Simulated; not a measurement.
CH$_{6}$B$_{2}$F$_{2}$GeO: several calculations on one system

### Relaxation

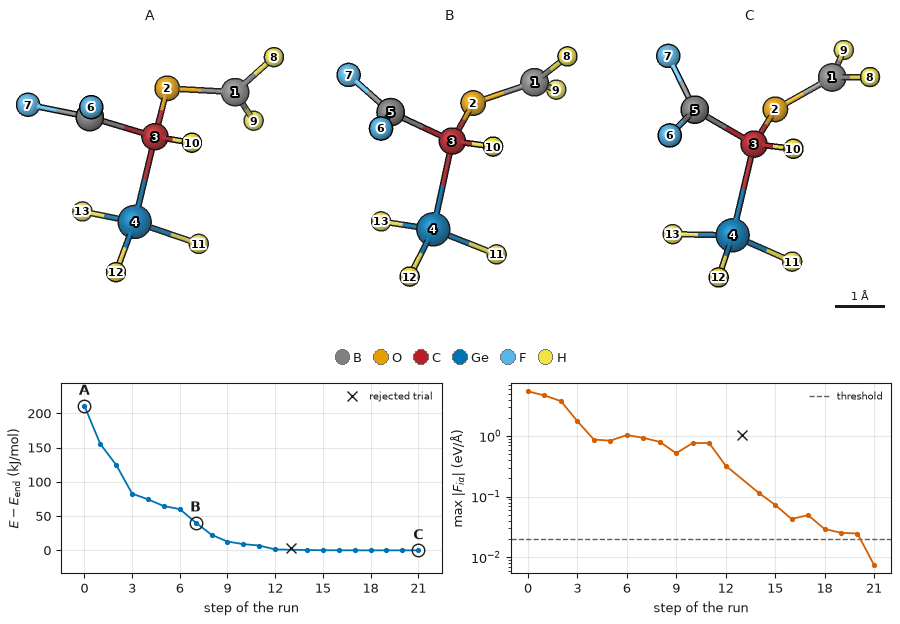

Frames of a relaxation of CH₆B₂F₂GeO, marked on the history of the run. A ball-and-stick model, seen from a free direction.

The run was meant to prepare an end point of a later path (hydrogen shift) calculation, from a guessed geometry; whether the relaxed structure still is that end point isn't judged here.

Computed with RHF/def2-SVP.

Input
```yaml
crystal:
  periodic: [false, false, false]
  atoms:
    - { symbol: B, position_ang: [-2.0068, 0.6642, -0.5056] }
    - { symbol: O, position_ang: [-0.9484, 0.8442, 0.4425] }
    - { symbol: C, position_ang: [0.2224, 0.3732, -0.1451] }
    - { symbol: Ge, position_ang: [0.4887, -1.554, 0.1011] }
    - { symbol: B, position_ang: [1.4761, 1.0525, 0.6045] }
    - { symbol: F, position_ang: [2.4256, 1.8724, -0.1186] }
    - { symbol: F, position_ang: [1.6408, 0.9255, 2.0582] }
    - { symbol: H, position_ang: [-2.2704, 1.6104, -1.2654] }
    - { symbol: H, position_ang: [-2.7042, -0.2584, -0.488] }
    - { symbol: H, position_ang: [0.3666, 0.6292, -1.1899] }
    - { symbol: H, position_ang: [-0.7364, -2.2764, -0.6446] }
    - { symbol: H, position_ang: [1.8015, -2.0333, -0.4307] }
    - { symbol: H, position_ang: [0.2648, -1.8842, 1.5964] }
basis:
  gaussian: { orbitals: def2-SVP }
hamiltonian:
  xc: hf
relax:
  f_tol: 0.02
  max_steps: 50
output:
  orbitals: {}
```

Run as
```bash
dft run input.yaml --threads 2 --pin off --max-ram 3072MiB --backend cpu --events-out ev --progress --plain --runs-dir out
```

Describe the path.

Answer. The atom that moves furthest after the best rigid fit is H9 (1.47 Å). Largest moves by element: H 1.47 Å, F 1.30 Å, O 0.53 Å, Ge 0.31 Å, B 0.31 Å, C 0.17 Å. Near-neighbour distances that change, for instance: B5–F7 1.469 → 1.304 Å, B5–F6 1.448 → 1.312 Å, B1–O2 1.432 → 1.337 Å, Ge4–H11 1.606 → 1.531 Å. Among the angles between lasting bonds that change: B1–O2–C3 107.4° → 125.2°, Ge4–C3–B5 104.5° → 112.3°, H11–Ge4–H13 104.0° → 110.2°. Among other motions, groups turn about B1–O2 by about 90°, C3–B5 by about 60°, O2–C3 by about 45°. After 20 accepted moves (21 points after the start) the energy has fallen by 211.0 kJ/mol. Largest force component: 5.4 eV/Å at the start, 0.0075 eV/Å at the end. The line search rejected the trial step at point 13 of the run, counted from 0. From step 0 to 7: F7 moves most (0.74 Å), energy −170.4 kJ/mol. From step 7 to 21: H9 moves most (0.84 Å), energy −40.6 kJ/mol.

| step | E − E(0), kJ/mol | largest force component, eV/Å | note |
| --- | --- | --- | --- |
| 0 | 0.00 | 5.4489 |  |
| 1 | -55.65 | 4.6912 |  |
| 2 | -86.18 | 3.7699 |  |
| 3 | -128.11 | 1.7591 |  |
| 4 | -136.52 | 0.8754 |  |
| 5 | -146.37 | 0.8391 |  |
| 6 | -150.75 | 1.0374 |  |
| 7 | -170.36 | 0.9336 |  |
| 8 | -188.32 | 0.8019 |  |
| 9 | -198.17 | 0.5211 |  |
| 10 | -201.92 | 0.7694 |  |
| 11 | -203.98 | 0.7653 |  |
| 12 | -209.68 | 0.3249 |  |
| 13 | -208.04 | 1.0353 | rejected |
| 14 | -210.52 | 0.1161 |  |
| 15 | -210.84 | 0.0735 |  |
| 16 | -210.90 | 0.0428 |  |
| 17 | -210.96 | 0.0497 |  |
| 18 | -210.98 | 0.0293 |  |
| 19 | -210.99 | 0.0254 |  |
| 20 | -211.00 | 0.0247 |  |
| 21 | -211.00 | 0.0075 |  |

Limits of the set-up: Hartree-Fock leaves out electron correlation.

### Relaxation

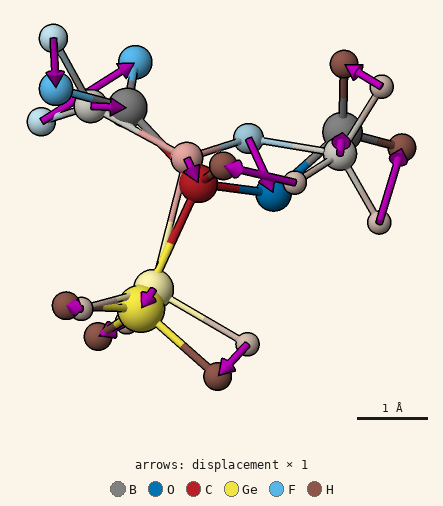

This is a relaxation of CH$_{6}$B$_{2}$F$_{2}$GeO. The starting structure is drawn faded, the final one solid; purple arrows show the displacements, at their true length. The two geometries are superimposed by the best rigid fit.

The picture is a ball-and-stick view, seen face on.

The run was meant to prepare an end point of a later path (hydrogen shift) calculation, from a guessed geometry; whether the relaxed structure still is that end point isn't judged here.

The calculation used an electronic-structure code, RHF/def2-SVP. Settings: no spin polarisation; force threshold 0.02 eV/Å; at most 50 steps.

> Describe the change and its energy.

After 32 accepted moves (34 points after the start) the energy has fallen by 196.5 kcal/mol. Largest force component: 6.1 eV/Å at the start, 0.014 eV/Å at the end. The line search rejected the trial steps at points 23, 28 of the run, counted from 0. The largest move after the best rigid fit is that of an F atom, 1.61 Å. By element the largest moves are F 1.61 Å, H 1.54 Å, O 0.90 Å, B 0.53 Å, C 0.41 Å, Ge 0.37 Å. Near-neighbour distances that change, for instance: B–H 1.170 → 2.700 Å, C–H 1.637 → 1.095 Å, B–F 1.469 → 1.307 Å, B–F 1.448 → 1.311 Å. New bonds form, among them: C–H (1.64 → 1.10 Å). Bonds break, among them: B–H (1.17 → 2.70 Å). Among the angles between lasting bonds that change: B–O–C 107.4° → 124.1°, Ge–C–B 104.5° → 112.5°, O–C–Ge 113.2° → 106.5°. Among other motions, groups turn about B–O by about 90°, C–O by about 80°, B–C by about 55°. Cost: 95 s on 2 threads of Intel(R) Xeon(R) 6975P-C (Granite Rapids) (shared host), peak memory 0.46 GiB.

Limits of the set-up: Hartree-Fock leaves out electron correlation.

### Path

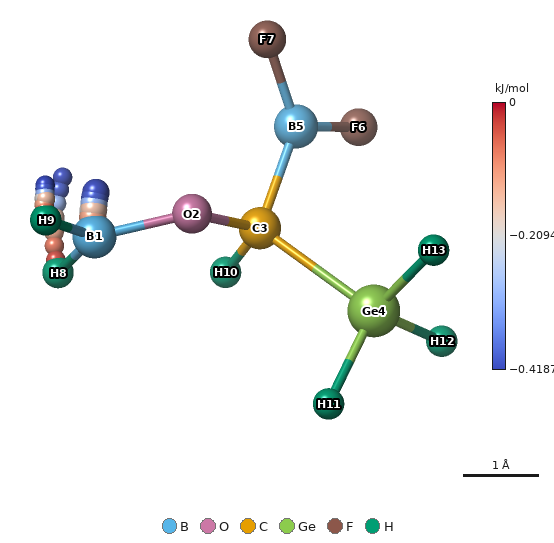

NEB run on CH6B2F2GeO. Images are numbered from 0 (start) to 8 (end). The start is drawn whole; smaller spheres mark the moving atoms (B, H) in the later images, joined by lines and coloured by the energy of the image relative to the start. Style: ball-and-stick. Shown at a tilt.

Method: RHF/def2-SVP. Settings: 7 movable images; climbing image; force threshold 0.05 eV/Å; iteration limit 60; starting path through a guess of the saddle point.

Question: What moves, how far, and at what cost in energy?

Answer: No bond forms or breaks between the ends. No barrier shows: the energy is highest at the start, and the end lies 0.42 kJ/mol below the start. The band converged in 30 iterations. The largest component of the band force went from 7 to 0.045 eV/Å.

Limits of the set-up: Hartree-Fock leaves out electron correlation.
